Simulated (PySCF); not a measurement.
# Property calculation, with input and output: NaHS

The run: property calculation of NaHS. Method and program: PBE0/aug-cc-pVDZ, RKS (PySCF 2.14.0).

The geometry comes from this level: PBE0-D4/def2-TZVP.

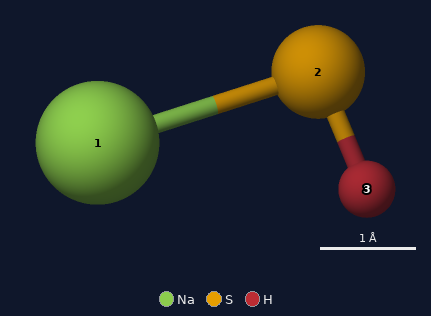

Fig. 1: The structure as given in the input (ball-and-stick view, seen at a tilt; atoms are numbered from 1 in the order of the input). Sticks mark near contacts. Bond lengths as drawn: H–S 1.34 Å and Na–S 2.48 Å.

Input file (run.py)
```python
import numpy
from pyscf import gto, scf, dft, lo

mol = gto.Mole()
mol.atom = '''
Na       1.522800      -0.206700       0.802700
S       -0.548100       0.679300      -0.223400
H       -0.985700      -0.537400      -0.592500
'''
mol.basis = 'aug-cc-pvdz'
mol.verbose = 3
mol.charge = 0
mol.max_memory = 1860
mol.build()

mf = dft.RKS(mol)
mf.xc = 'pbe0'
mf.grids.level = 4
mf.conv_tol = 1e-12
mf.kernel()

etot = mf.e_tot
print('Final energy', etot)
dip = mf.dip_moment()
pop, q = mf.mulliken_pop()
quad = mf.quad_moment()
occ = mf.mo_coeff[:, mf.mo_occ > 0]
iaos = lo.vec_lowdin(lo.iao.iao(mol, occ), mf.get_ovlp())
c = iaos.T @ mf.get_ovlp() @ occ
pop_iao, q_iao = scf.hf.mulliken_pop(lo.iao.reference_mol(mol), (c * mf.mo_occ[mf.mo_occ > 0]) @ c.T, numpy.eye(c.shape[0]), verbose=0)
print('IAO charges', numpy.round(q_iao, 4))
```

Run on 1 thread of Intel Xeon (Sapphire Rapids), 16 GiB of memory available, shared host.

Launched with:
```bash
OMP_NUM_THREADS=1 python run.py
```

The program's output
```
converged SCF energy = -560.881937878281
Final energy -560.881937878281
Dipole moment(X, Y, Z, Debye):  6.93938, -3.35196,  3.39681
 ** Mulliken pop  **
pop of  0 Na 1s           2.00019
pop of  0 Na 2s           2.00347
pop of  0 Na 3s           0.17603
pop of  0 Na 4s          -0.02604
pop of  0 Na 5s           0.00296
pop of  0 Na 2px          2.00367
pop of  0 Na 2py          2.00242
pop of  0 Na 2pz          2.00251
pop of  0 Na 3px          0.01945
pop of  0 Na 3py          0.01225
pop of  0 Na 3pz          0.03810
pop of  0 Na 4px         -0.00234
pop of  0 Na 4py         -0.00167
pop of  0 Na 4pz         -0.00543
pop of  0 Na 5px          0.00000
pop of  0 Na 5py          0.00002
pop of  0 Na 5pz          0.00063
pop of  0 Na 3dxy         0.00755
pop of  0 Na 3dyz         0.00472
pop of  0 Na 3dz^2        0.01135
pop of  0 Na 3dxz         0.01170
pop of  0 Na 3dx2-y2      0.00794
pop of  0 Na 4dxy        -0.00066
pop of  0 Na 4dyz        -0.00090
pop of  0 Na 4dz^2       -0.00089
pop of  0 Na 4dxz        -0.00280
pop of  0 Na 4dx2-y2     -0.00320
pop of  1 S 1s            2.00005
pop of  1 S 2s            2.04013
pop of  1 S 3s            0.89449
pop of  1 S 4s            0.90861
pop of  1 S 5s            0.05017
pop of  1 S 2px           2.00219
pop of  1 S 2py           2.00250
pop of  1 S 2pz           2.00194
pop of  1 S 3px           0.80654
pop of  1 S 3py           0.68083
pop of  1 S 3pz           0.84621
pop of  1 S 4px           0.84859
pop of  1 S 4py           0.52460
pop of  1 S 4pz           0.85926
pop of  1 S 5px           0.08764
pop of  1 S 5py           0.02531
pop of  1 S 5pz           0.10770
pop of  1 S 3dxy          0.00648
pop of  1 S 3dyz          0.00510
pop of  1 S 3dz^2         0.00372
pop of  1 S 3dxz          0.00057
pop of  1 S 3dx2-y2       0.01051
pop of  1 S 4dxy          0.00279
pop of  1 S 4dyz          0.00150
pop of  1 S 4dz^2         0.00153
pop of  1 S 4dxz          0.00138
pop of  1 S 4dx2-y2       0.00368
pop of  2 H 1s            0.69398
pop of  2 H 2s            0.21788
pop of  2 H 3s            0.02167
pop of  2 H 2px           0.00928
pop of  2 H 2py           0.01525
pop of  2 H 2pz           0.00965
pop of  2 H 3px           0.01738
pop of  2 H 3py           0.00199
pop of  2 H 3pz           0.02787
 ** Mulliken atomic charges  **
charge of    0Na =      0.73897
charge of    1S =     -0.72401
charge of    2H =     -0.01495
Traceless quadrupole moment (Debye*A):

IAO charges [ 0.7744 -0.8508  0.0764]
```

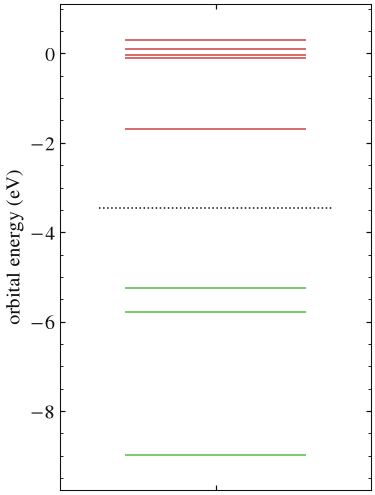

Fig. 2: Orbital energies near the frontier; the dotted line parts filled from empty levels, and levels within 0.02 eV of each other stand side by side. Highest filled −5.24 eV, lowest empty −1.69 eV, 3.55 eV apart.

Key numbers

```json
{"quantity": "outcome", "value": "converged"}
{"quantity": "total energy", "value": "−560.881938 hartree"}
{"quantity": "basis functions", "value": "63"}
{"quantity": "HOMO", "value": "−5.24 eV"}
{"quantity": "LUMO", "value": "−1.69 eV"}
{"quantity": "dipole moment", "value": "8.42 D"}
{"quantity": "wall time", "value": "3.6 s"}
{"quantity": "peak memory", "value": "0.29 GiB"}
```
